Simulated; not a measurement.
# GaCuP: geometry relaxation (part 1 of 2)

GaCuP (slab, 3 atoms in the cell), computed with DFT PBE+D3(BJ), scalar-relativistic, plane waves, PAW, PAW set soft_1, spin-polarised.

The input holds or restrains some coordinates. Forces given for the steps count only the free coordinates. Figures and captions count atoms from 1; the log counts them from 0 in places.

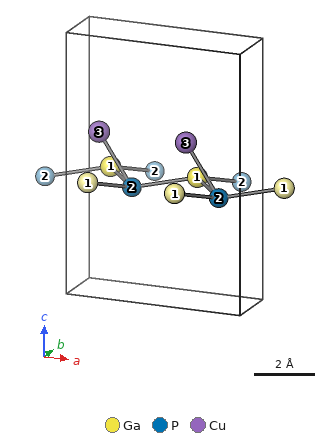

Fig. 1: The input geometry (ball-and-stick view of the 2 × 1 repeat of the cell, with the vacuum cut short, seen slightly off an axis; neighbours outside the cell are drawn fainter; atoms are numbered from 1 in the order of the input). An atom can appear more than once, as a periodic image.

## The input
```yaml
crystal:
  lattice:
    - [3.881207903, 0.0, 0.0]
    - [-1.9406039515, 3.3612246414, 0.0]
    - [0.0, 0.0, 15.8968054281]
  atoms:
    - { symbol: Ga, position: [0.3333333333, 0.6666666667, 0.2765842136] }
    - { symbol: P, position: [0.6666666667, 0.3333333333, 0.2516228822] }
    - { symbol: Cu, position: [0.3333333333, 1.1666666667, 0.3678946829], spin: 1.0 }
basis:
  ecutwfc: 420
kpoints:
  mp_grid: { grid: [9, 9, 1] }
hamiltonian:
  xc: pbe
  pseudopotentials: { kind: paw, paw: { folder: soft_1 } }
  dispersion: d3bj
scf:
  occupations: { method: gaussian, width: 0.05 }
output:
  forces: true
  eigenvalues: true
  populations: true
magnetization:
  spin_polarized: true
relax:
  adjacent_minimum: "off"
  f_tol: 0.025
  max_steps: 16
  constraints: [{ sites: [0, 1] }, { sites: [2], fix: xy }]
efield:
  axis: 3
  dipole_correction: true
  ramp_width: 0.04
```

Launch command:
```bash
dft run input.yaml --threads 1 --pin off --max-ram 3072MiB --backend cpu --events-out ev --progress --plain --runs-dir out
```

## Output
```
Engine: dft, aarch64-unknown-linux-gnu
Pseudopotentials: kind: paw
Pseudopotential: Ga, paw, valence charge 13, recommended cutoff 420 eV (normal), [file]
Pseudopotential: P, paw, valence charge 5, recommended cutoff 420 eV (normal), [file]
Pseudopotential: Cu, paw, valence charge 19, recommended cutoff 420 eV (normal), [file]
Functional definition: PBE
  parameter kappa = 0.804
  parameter beta = 0.06672455060314922
  exchange = pbe_x(kappa = kappa, mu = beta*pi^2/3)
  correlation = pbe_c(beta = beta)
Crystal: 3 atoms, lattice volume = 207.384 Å³
Basis set: ecut = 420 eV, 4097 PW (Γ), exchange–correlation on 54×54×216 points (8 copies of the dense FFT grid, shifted against one another)
Bands: 23, of which v1, the nominal top of the filled ones, is band 19 counted from 1 (18 counted from 0)
Symmetry: 2 space group operations
k-points: 25 of 81 (time reversal used)
Non-local potential: Ga, projectors of the file, l = 0: 2, l = 1: 2, l = 2: 3, l = 3: 1
Non-local potential: P, projectors of the file, l = 0: 2, l = 1: 2, l = 2: 1
Non-local potential: Cu, projectors of the file, l = 0: 3, l = 1: 2, l = 2: 3, l = 3: 1
PAW form: soft (Blöchl's): semilocal exchange-correlation on the pseudo side does not see the compensation charge
PAW one-centre angular grid: Ga, 590 points (default); XC on 64 Gauss nodes
PAW one-centre angular grid: P, 110 points (default); XC on 64 Gauss nodes
PAW one-centre angular grid: Cu, 590 points (default); XC on 64 Gauss nodes
Initial density: superposition of atomic densities (neutral atoms: chi_scale 0, normalization atom)
Starting moments: Σ|m| = 1 μB on 1 of 3 sites
Initial wavefunctions: pseudopotential atomic-orbital guess
Functional: x = pbe(κ = 0.804, μ = 0.2195149727645171), c = pbe(β = 0.06672455060314922)
SCF iter   1: F=—  HF=-11164.056239 eV  |F-HF|=—  |Δ(HF+E_count)|=         —  Δρ=6.51e-2 (↑6.51e-2 ↓2.43e-2)  dr2=1.67e1  dr2_m=9.85e-1  M=0.384 μB ∫|m|=0.471 μB  β_m=0.30  ethr=3.10e-3  p=-0.000 e·Å  D=-8.70e-6 V/Å  ΔV_dip=0.00 eV  dr2_dipole=1.13e0  V_vac-E_F(+/−)=4.52/4.52 eV  ⟨swp⟩=9.5  Hψ=7044  notcnv=0
efield: sawtooth ramp at fractional position 0.7898 (placed from the atoms, in the widest stretch of the axis that holds none; the zero of the levels goes with the place), width 0.0400; the density the first Hamiltonian is built on has a dipole p = -0.000 e·Å; the dipole correction subtracts the counter field D = -8.70e-6 V/Å, which shifts the + side's vacuum level by +0.00 eV against the − side's; the planar-averaged density in the ramp window peaks in size at 1.0e-5 e/Å³
preconditioner: auto → LDOS  [metal: Δε(μ)=0.025 eV  Ē_g=10.755 eV  σ=0.050 eV  W_gap=0.27  n_scr=40 (ndim 8)  ℏωp=13.9 eV  f_vac=0.657  D(μ)=2.39/eV (n_scr^D=6)]
spin=Collinear: LDOS preconditioning applied to the charge; magnetization (m = ρ↑ − ρ↓) channel mixes plain (no charge-response kernel on spin).
SCF iter   2: F=—  HF=-11163.013921 eV  |F-HF|=—  |Δ(HF+E_count)|=    1.04e0  Δρ=4.24e-2 (↑4.24e-2 ↓1.05e-2)  dr2=6.52e0  dr2_m=8.57e-1  M=0.277 μB ∫|m|=0.327 μB  β_m=0.30  ethr=3.10e-3  p=-0.011 e·Å  D=-9.16e-3 V/Å  ΔV_dip=0.15 eV  dr2_dipole=7.31e-1  V_vac-E_F(+/−)=4.36/4.22 eV  ⟨swp⟩=2.5  Hψ=2314  notcnv=0  defer=11  κ⁻¹=1.0e0(r=1)
SCF iter   3: F=—  HF=-11162.573766 eV  |F-HF|=—  |Δ(HF+E_count)|=   4.40e-1  Δρ=2.96e-2 (↑2.96e-2 ↓8.48e-3)  dr2=2.48e0  dr2_m=5.93e-1  M=0.194 μB ∫|m|=0.241 μB  β_m=0.30  ethr=3.10e-3  p=-0.012 e·Å  D=-1.01e-2 V/Å  ΔV_dip=0.16 eV  dr2_dipole=3.15e-1  V_vac-E_F(+/−)=4.03/3.87 eV  ⟨swp⟩=3.1  Hψ=2214  notcnv=0  defer=11  κ⁻¹=5.9e-2(r=2)
SCF iter   4: F=—  HF=-11162.377673 eV  |F-HF|=—  |Δ(HF+E_count)|=   1.96e-1  Δρ=1.72e-2 (↑1.72e-2 ↓1.31e-2)  dr2=5.25e-1  dr2_m=3.89e-1  M=0.202 μB ∫|m|=0.224 μB  β_m=0.30  ethr=3.10e-3  p=-0.008 e·Å  D=-7.31e-3 V/Å  ΔV_dip=0.12 eV  dr2_dipole=7.41e-2  V_vac-E_F(+/−)=3.78/3.66 eV  ⟨swp⟩=2.6  Hψ=1754  notcnv=0  defer=9  κ⁻¹=1.8e-2(r=3)
SCF iter   5: F=—  HF=-11162.399234 eV  |F-HF|=—  |Δ(HF+E_count)|=   2.16e-2  Δρ=1.35e-2 (↑9.86e-3 ↓1.35e-2)  dr2=6.57e-2  dr2_m=2.38e-1  M=0.181 μB ∫|m|=0.196 μB  β_m=0.30  ethr=1.42e-3  p=0.004 e·Å  D=3.65e-3 V/Å  ΔV_dip=-0.06 eV  dr2_dipole=1.00e-3  V_vac-E_F(+/−)=3.76/3.82 eV  ⟨swp⟩=3.1  Hψ=1859  notcnv=0  defer=8  κ⁻¹=9.7e-4(r=4)
SCF iter   6: F=—  HF=-11162.442519 eV  |F-HF|=—  |Δ(HF+E_count)|=   4.33e-2  Δρ=8.70e-3 (↑8.70e-3 ↓7.95e-3)  dr2=1.21e-2  dr2_m=1.31e-1  M=0.173 μB ∫|m|=0.185 μB  β_m=0.30  ethr=1.78e-4  p=0.011 e·Å  D=9.99e-3 V/Å  ΔV_dip=-0.16 eV  dr2_dipole=3.11e-3  V_vac-E_F(+/−)=3.88/4.04 eV  ⟨swp⟩=3.9  Hψ=2340  notcnv=0  defer=7  κ⁻¹=1.3e-4(r=5)
SCF iter   7: F=—  HF=-11162.451844 eV  |F-HF|=—  |Δ(HF+E_count)|=   9.32e-3  Δρ=6.42e-3 (↑6.42e-3 ↓6.04e-3)  dr2=2.10e-3  dr2_m=7.35e-2  M=0.175 μB ∫|m|=0.184 μB  β_m=0.30  ethr=3.26e-5  p=0.017 e·Å  D=1.47e-2 V/Å  ΔV_dip=-0.23 eV  dr2_dipole=2.20e-4  V_vac-E_F(+/−)=3.88/4.12 eV  ⟨swp⟩=2.9  Hψ=1611  notcnv=0  defer=7  κ⁻¹=6.4e-5(r=6)
SCF iter   8: F=—  HF=-11162.455880 eV  |F-HF|=—  |Δ(HF+E_count)|=   4.04e-3  Δρ=4.76e-3 (↑4.76e-3 ↓4.55e-3)  dr2=7.87e-4  dr2_m=4.11e-2  M=0.176 μB ∫|m|=0.182 μB  β_m=0.94  ethr=5.67e-6  p=0.021 e·Å  D=1.80e-2 V/Å  ΔV_dip=-0.29 eV  dr2_dipole=1.79e-4  V_vac-E_F(+/−)=3.91/4.19 eV  ⟨swp⟩=2.7  Hψ=2072  notcnv=0  defer=7
Mixer restart at iter 8: flushing history
spin-set hold released at iteration 8 (site moments contracting): the magnetisation degrees of freedom join the quasi-Newton model from the next iteration; the mixer history was flushed
SCF iter   9: F=—  HF=-11162.452561 eV  |F-HF|=—  |Δ(HF+E_count)|=   3.32e-3  Δρ=7.01e-4 (↑7.01e-4 ↓5.00e-4)  dr2=5.52e-4  dr2_m=6.31e-4  M=0.182 μB ∫|m|=0.187 μB  β_m=0.34  ethr=2.13e-6  p=0.021 e·Å  D=1.86e-2 V/Å  ΔV_dip=-0.30 eV  dr2_dipole=1.18e-4  V_vac-E_F(+/−)=3.91/4.21 eV  ⟨swp⟩=2.0  Hψ=2173  notcnv=0  defer=7
density mixer auto → msr1: a metal under ldos (density of states about μ 0.76 of a free-electron gas's, 40 screened modes)
SCF iter  10: F=—  HF=-11162.455789 eV  |F-HF|=—  |Δ(HF+E_count)|=   3.23e-3  Δρ=2.24e-4 (↑1.32e-4 ↓2.24e-4)  dr2=3.04e-4  dr2_m=3.78e-5  M=0.184 μB ∫|m|=0.188 μB  β_m=0.67  ethr=1.49e-6  p=0.022 e·Å  D=1.94e-2 V/Å  ΔV_dip=-0.31 eV  dr2_dipole=7.22e-5  V_vac-E_F(+/−)=3.92/4.23 eV  ⟨swp⟩=2.0  Hψ=1552  notcnv=0  defer=7
SCF iter  11: F=—  HF=-11162.461185 eV  |F-HF|=—  |Δ(HF+E_count)|=   5.40e-3  Δρ=2.03e-4 (↑2.03e-4 ↓1.81e-4)  dr2=2.28e-4  dr2_m=4.57e-6  M=0.190 μB ∫|m|=0.192 μB  β_m=0.54  ethr=8.22e-7  p=0.024 e·Å  D=2.12e-2 V/Å  ΔV_dip=-0.34 eV  dr2_dipole=1.25e-5  V_vac-E_F(+/−)=3.93/4.27 eV  ⟨swp⟩=2.1  Hψ=2211  notcnv=0  defer=7
SCF iter  12: F=—  HF=-11162.461150 eV  |F-HF|=—  |Δ(HF+E_count)|=   3.58e-5  Δρ=7.78e-5 (↑4.64e-5 ↓7.78e-5)  dr2=3.20e-5  dr2_m=3.80e-6  M=0.191 μB ∫|m|=0.192 μB  β_m=0.73  ethr=6.15e-7  p=0.024 e·Å  D=2.12e-2 V/Å  ΔV_dip=-0.34 eV  dr2_dipole=6.30e-6  V_vac-E_F(+/−)=3.93/4.27 eV  ⟨swp⟩=2.0  Hψ=1538  notcnv=0  defer=7
SCF iter  13: F=—  HF=-11162.461165 eV  |F-HF|=—  |Δ(HF+E_count)|=   1.57e-5  Δρ=4.58e-5 (↑4.58e-5 ↓4.19e-5)  dr2=1.96e-5  dr2_m=1.00e-6  M=0.193 μB ∫|m|=0.194 μB  β_m=0.86  ethr=4.22e-8  p=0.025 e·Å  D=2.14e-2 V/Å  ΔV_dip=-0.34 eV  dr2_dipole=2.73e-6  V_vac-E_F(+/−)=3.94/4.28 eV  ⟨swp⟩=9.6  Hψ=5598  notcnv=0
SCF iter  14: F=—  HF=-11162.461170 eV  |F-HF|=—  |Δ(HF+E_count)|=   4.54e-6  Δρ=3.33e-5 (↑3.03e-5 ↓3.33e-5)  dr2=7.29e-6  dr2_m=3.46e-7  M=0.195 μB ∫|m|=0.196 μB  β_m=0.66  ethr=4.22e-8  p=0.025 e·Å  D=2.16e-2 V/Å  ΔV_dip=-0.34 eV  dr2_dipole=5.35e-7  V_vac-E_F(+/−)=3.94/4.28 eV  ⟨swp⟩=6.8  Hψ=4426  notcnv=0
SCF iter  15: F=—  HF=-11162.461171 eV  |F-HF|=—  |Δ(HF+E_count)|=   1.32e-6  Δρ=1.25e-5 (↑9.97e-6 ↓1.25e-5)  dr2=9.19e-7  dr2_m=5.59e-8  M=0.197 μB ∫|m|=0.198 μB  β_m=0.60  ethr=1.97e-8  p=0.025 e·Å  D=2.16e-2 V/Å  ΔV_dip=-0.34 eV  dr2_dipole=3.22e-8  V_vac-E_F(+/−)=3.94/4.29 eV  ⟨swp⟩=6.5  Hψ=4213  notcnv=0
SCF iter  16: F=—  HF=-11162.461171 eV  |F-HF|=—  |Δ(HF+E_count)|=   2.15e-7  Δρ=2.66e-6 (↑2.66e-6 ↓2.59e-6)  dr2=5.40e-8  dr2_m=7.97e-9  M=0.197 μB ∫|m|=0.198 μB  β_m=0.80  ethr=2.48e-9  p=0.025 e·Å  D=2.16e-2 V/Å  ΔV_dip=-0.34 eV  dr2_dipole=6.16e-9  V_vac-E_F(+/−)=3.94/4.29 eV  ⟨swp⟩=4.5  Hψ=3855  notcnv=0
SCF iter  17: F=-11162.461171 eV  HF=-11162.461171 eV  |F-HF|=2.58e-8  |Δ(HF+E_count)|=   4.70e-8  Δρ=1.47e-6 (↑1.11e-6 ↓1.47e-6)  dr2=2.38e-8  dr2_m=4.98e-10  M=0.198 μB ∫|m|=0.199 μB  ethr=1.46e-10  p=0.025 e·Å  D=2.16e-2 V/Å  ΔV_dip=-0.34 eV  dr2_dipole=6.51e-9  V_vac-E_F(+/−)=3.94/4.29 eV  ⟨swp⟩=3.5  Hψ=2890  notcnv=0
SCF 1 converged in 17 iterations: F = -11162.461171 eV  dr2 = 2.38e-8
  greatest PAW one-centre occupation: 1.000 electrons in one spin orbital (limit 2), on the Cu atom at site 2 (counted from 0), in its partial waves of l = 0
relax step   1: F+E_penalty+E_count = -11162.46117145 eV  Δ(F+E_penalty+E_count) = +0.000e0 eV  max|allowed force component| = 1.285e0 eV/Å  Δτ_max = 0.0000 Å  (17 SCF iters, dr2 threshold 1.56e-5 eV, accepted)
Initial density: handed on by an earlier stage of this run
Starting moments: Σ|m| = 1 μB on 1 of 3 sites; this step starts from the density that it was given
Initial wavefunctions: those handed on with the density
iter 1 solved again at ethr=8.20e-5 eV; its pass at ethr=3.10e-3 eV (dr2=3.03e-2 eV) is discarded
SCF iter   1: F=—  HF=-11162.475679 eV  |F-HF|=—  |Δ(HF+E_count)|=         —  Δρ=7.47e-3 (↑7.47e-3 ↓6.33e-3)  dr2=3.07e-2  dr2_m=8.21e-2  M=0.212 μB ∫|m|=0.216 μB  β_m=1.20  ethr=8.20e-5  p=0.025 e·Å  D=2.16e-2 V/Å  ΔV_dip=-0.34 eV  dr2_dipole=1.40e-3  V_vac-E_F(+/−)=3.98/4.32 eV  ⟨swp⟩=1.9  Hψ=4382  notcnv=0  defer=7
efield: sawtooth ramp at fractional position 0.7898 (handed on by an earlier solve), width 0.0400; the density the first Hamiltonian is built on has a dipole p = 0.025 e·Å; the dipole correction subtracts the counter field D = 2.16e-2 V/Å, which shifts the + side's vacuum level by -0.34 eV against the − side's; the planar-averaged density in the ramp window peaks in size at 1.5e-5 e/Å³
preconditioner: auto → LDOS  [metal: Δε(μ)=0.033 eV  Ē_g=11.101 eV  σ=0.050 eV  W_gap=0.34  n_scr=40 (ndim 8)  ℏωp=13.9 eV  f_vac=0.662  D(μ)=2.98/eV (n_scr^D=8)]
spin=Collinear: LDOS preconditioning applied to the charge; magnetization (m = ρ↑ − ρ↓) channel mixes plain (no charge-response kernel on spin).
SCF iter   2: F=—  HF=-11162.522142 eV  |F-HF|=—  |Δ(HF+E_count)|=   4.65e-2  Δρ=1.94e-3 (↑1.14e-3 ↓1.94e-3)  dr2=5.93e-3  dr2_m=3.39e-3  M=0.227 μB ∫|m|=0.229 μB  β_m=0.28  ethr=8.20e-5  p=0.025 e·Å  D=2.21e-2 V/Å  ΔV_dip=-0.35 eV  dr2_dipole=1.15e-3  V_vac-E_F(+/−)=3.97/4.32 eV  ⟨swp⟩=2.0  Hψ=1987  notcnv=0  defer=7
density mixer auto → msr1: a metal under ldos (density of states about μ 0.75 of a free-electron gas's, 40 screened modes)
SCF iter   3: F=—  HF=-11162.523696 eV  |F-HF|=—  |Δ(HF+E_count)|=   1.55e-3  Δρ=7.12e-4 (↑6.39e-4 ↓7.12e-4)  dr2=5.58e-3  dr2_m=3.43e-5  M=0.227 μB ∫|m|=0.229 μB  β_m=0.52  ethr=1.60e-5  p=0.025 e·Å  D=2.17e-2 V/Å  ΔV_dip=-0.34 eV  dr2_dipole=1.14e-3  V_vac-E_F(+/−)=3.98/4.32 eV  ⟨swp⟩=2.0  Hψ=1433  notcnv=0  defer=7
SCF iter   4: F=—  HF=-11162.523338 eV  |F-HF|=—  |Δ(HF+E_count)|=   3.58e-4  Δρ=5.35e-4 (↑4.36e-4 ↓5.35e-4)  dr2=2.36e-3  dr2_m=3.13e-5  M=0.236 μB ∫|m|=0.238 μB  β_m=0.46  ethr=1.51e-5  p=0.024 e·Å  D=2.07e-2 V/Å  ΔV_dip=-0.33 eV  dr2_dipole=5.47e-4  V_vac-E_F(+/−)=3.99/4.32 eV  ⟨swp⟩=2.2  Hψ=1602  notcnv=0  defer=7
SCF iter   5: F=—  HF=-11162.523163 eV  |F-HF|=—  |Δ(HF+E_count)|=   1.75e-4  Δρ=2.47e-4 (↑2.47e-4 ↓2.38e-4)  dr2=1.27e-3  dr2_m=4.60e-6  M=0.238 μB ∫|m|=0.240 μB  β_m=0.46  ethr=6.38e-6  p=0.022 e·Å  D=1.96e-2 V/Å  ΔV_dip=-0.31 eV  dr2_dipole=3.31e-4  V_vac-E_F(+/−)=4.00/4.31 eV  ⟨swp⟩=2.0  Hψ=1504  notcnv=0  defer=7
SCF iter   6: F=—  HF=-11162.523092 eV  |F-HF|=—  |Δ(HF+E_count)|=   7.07e-5  Δρ=1.36e-4 (↑1.36e-4 ↓1.36e-4)  dr2=2.96e-4  dr2_m=9.89e-7  M=0.243 μB ∫|m|=0.245 μB  β_m=0.52  ethr=3.44e-6  p=0.021 e·Å  D=1.83e-2 V/Å  ΔV_dip=-0.29 eV  dr2_dipole=7.75e-5  V_vac-E_F(+/−)=4.01/4.30 eV  ⟨swp⟩=1.1  Hψ=1149  notcnv=0  defer=7
iter 7 did not close the SCF: its close was put off for a magnetic moment that had not settled (scf_convergence_deferred on its scf_iter line)
SCF iter   7: F=-11162.523065 eV  HF=-11162.523077 eV  |F-HF|=1.25e-5  |Δ(HF+E_count)|=   1.49e-5  Δρ=3.43e-5 (↑3.18e-5 ↓3.43e-5)  dr2=1.41e-5  dr2_m=1.59e-7  M=0.247 μB ∫|m|=0.248 μB  β_m=0.74  ethr=2.70e-7  p=0.020 e·Å  D=1.73e-2 V/Å  ΔV_dip=-0.27 eV  dr2_dipole=4.62e-6  V_vac-E_F(+/−)=4.02/4.30 eV  ⟨swp⟩=7.8  Hψ=5488  notcnv=0
SCF iter   8: F=-11162.523078 eV  HF=-11162.523079 eV  |F-HF|=4.43e-7  |Δ(HF+E_count)|=   1.33e-6  Δρ=8.39e-6 (↑8.39e-6 ↓7.28e-6)  dr2=6.64e-7  dr2_m=7.98e-9  M=0.248 μB ∫|m|=0.249 μB  ethr=3.82e-8  p=0.019 e·Å  D=1.68e-2 V/Å  ΔV_dip=-0.27 eV  dr2_dipole=1.61e-7  V_vac-E_F(+/−)=4.03/4.30 eV  ⟨swp⟩=3.7  Hψ=3906  notcnv=0
SCF 2 converged in 8 iterations: F = -11162.523078 eV  dr2 = 6.64e-7
[... from here on the iterations of each SCF are left out, up to the last one ...]
relax step   2: F+E_penalty+E_count = -11162.52307813 eV  Δ(F+E_penalty+E_count) = -6.191e-2 eV  max|allowed force component| = 7.760e-1 eV/Å  Δτ_max = 0.0605 Å  (8 SCF iters, dr2 threshold 1.00e-4 eV, accepted)
efield: sawtooth ramp at fractional position 0.7898 (handed on by an earlier solve), width 0.0400; the density the first Hamiltonian is built on has a dipole p = 0.019 e·Å; the dipole correction subtracts the counter field D = 1.68e-2 V/Å, which shifts the + side's vacuum level by -0.27 eV against the − side's; the planar-averaged density in the ramp window peaks in size at 4.2e-6 e/Å³
preconditioner: auto → LDOS  [metal: Δε(μ)=0.018 eV  Ē_g=10.996 eV  σ=0.050 eV  W_gap=0.20  n_scr=40 (ndim 8)  ℏωp=13.9 eV  f_vac=0.655  D(μ)=3.13/eV (n_scr^D=8)]
spin=Collinear: LDOS preconditioning applied to the charge; magnetization (m = ρ↑ − ρ↓) channel mixes plain (no charge-response kernel on spin).
density mixer auto → msr1: a metal under ldos (density of states about μ 0.75 of a free-electron gas's, 40 screened modes)
SCF 3 converged in 14 iterations: F = -11162.566204 eV  dr2 = 3.64e-8
```

The PBE+D3(BJ) relaxation behind this (3 atoms in its input) took 3.4 min on one thread of Arm Neoverse V1, with a peak memory of 0.54 GiB. The host was shared, so the time is rough. The program was a development build.
